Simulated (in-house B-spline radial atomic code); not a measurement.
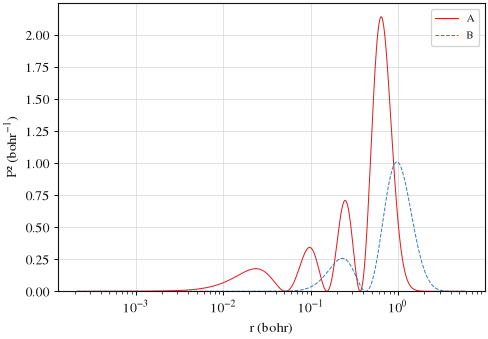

System: the Np⁵⁺ ion, configuration [Kr] 4d10 4f14 5s2 5p5 5d10 5f3 6s2 6p6 (5p1/2: 1, 5p3/2: 4, 5f5/2: 1.2857, 5f7/2: 1.7143). Level of theory: Dirac-Hartree-Fock, average of configuration, Fermi nucleus, basis-set limit. Computed with an in-house B-spline radial code.

The plot shows the radial probability densities P² (large components) of 5f7/2 and 5p1/2.

**Which curve belongs to which orbital?**

A is 5p1/2; B is 5f7/2. 5p1/2: outer maximum at 0.640 bohr, ⟨r⟩ = 0.683 bohr, 3 nodes, eigenvalue −353.9 eV; 5f7/2: outer maximum at 0.971 bohr, ⟨r⟩ = 1.18 bohr, 1 node, eigenvalue −66.4 eV.

Run time: the run behind this took 1.4 s on one thread (processor not recorded).
